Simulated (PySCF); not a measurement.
System: Ge₂H₉N₂ (SMILES [NH3+][N]([GeH3])[GeH3]) (charge +1).

| atom | x (Å) | y (Å) | z (Å) |
| --- | --- | --- | --- |
| Ge | 0.5583 | -0.0933 | -1.7613 |
| N | -0.1868 | -0.0733 | -0.0301 |
| Ge | -0.4961 | 1.4755 | 0.9999 |
| N | -0.0721 | -1.2969 | 0.7100 |
| H | 2.0483 | -0.0399 | -1.6343 |
| H | 0.1030 | -1.4495 | -2.2218 |
| H | -0.0557 | 1.0635 | -2.4493 |
| H | 0.7766 | 1.8310 | 1.7031 |
| H | -0.9792 | 2.4841 | 0.0313 |
| H | -1.5202 | 0.9461 | 1.9641 |
| H | -0.7902 | -1.3136 | 1.4577 |
| H | -0.2387 | -2.0988 | 0.0740 |
| H | 0.8527 | -1.4349 | 1.1568 |

Geometry: GFN2-xTB.

These are results of PySCF 2.14.0, PBE0/pcSseg-1, SCF density, gas phase, non-relativistic, not measurements.

What will maps of the electron density and electron localisation function show?

Answer. N–N (1.43 Å): the density is about 2 e/Å³ at the midpoint; the ELF peaks at about 0.90 between the atoms, as expected for a covalent bond.
Ge–N (1.88 Å): the density is about 0.86 e/Å³ at the midpoint; the ELF peaks at about 0.90 in the valence shell of N, 0.6 Å from its nucleus, and is about 0.45 at the midpoint.

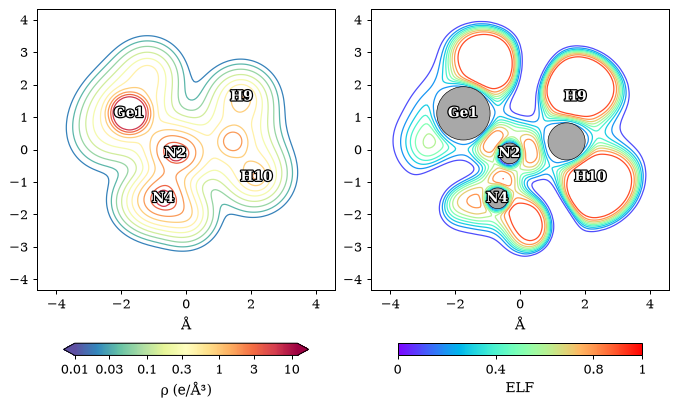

Computed electron density and electron localisation function on the plane of atoms Ge1, N2 and N4, in this order. Grey discs cover the atomic cores in the ELF map. 

Cost: the PBE0/pcSseg-1 NMR shielding run behind this (13 atoms in its input) took 62 s of wall time on one thread of Intel Xeon at 2.7 GHz, with a peak memory of 0.72 GiB. The host was shared, so the time is rough.
